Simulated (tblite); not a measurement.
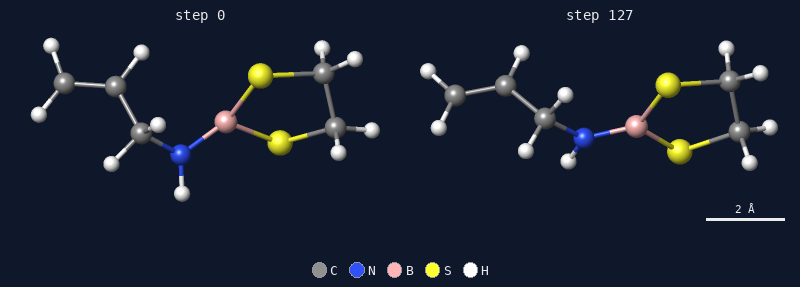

The structure of C₅H₁₀BNS₂ before (left) and after (right) a relaxation, at one scale.

Style: ball-and-stick. Shown face on.

The calculation used tblite, GFN2-xTB geometry optimisation, gas phase. 

What changed between the two?

Answer. After 127 geometry steps the energy has fallen by 108.3 kJ/mol. The atom that moves furthest after the best rigid fit is an H atom (1.11 Å). Largest moves by element: H 1.11 Å, N 0.44 Å, S 0.44 Å, C 0.40 Å, B 0.38 Å. Some distances before and after: B–N 1.475 → 1.383 Å, B–S 1.887 → 1.820 Å, C–H 1.114 → 1.081 Å, C–C 1.470 → 1.500 Å. Among the angles between lasting bonds that change: S–B–S 101.9° → 114.5°, C–N–B 118.1° → 127.4°, C–C–S 101.8° → 109.6°. Groups turn about C–N by about 65°, B–S by about 25°. Cost: 1.1 s on 1 thread of Arm Neoverse V1 (shared host).
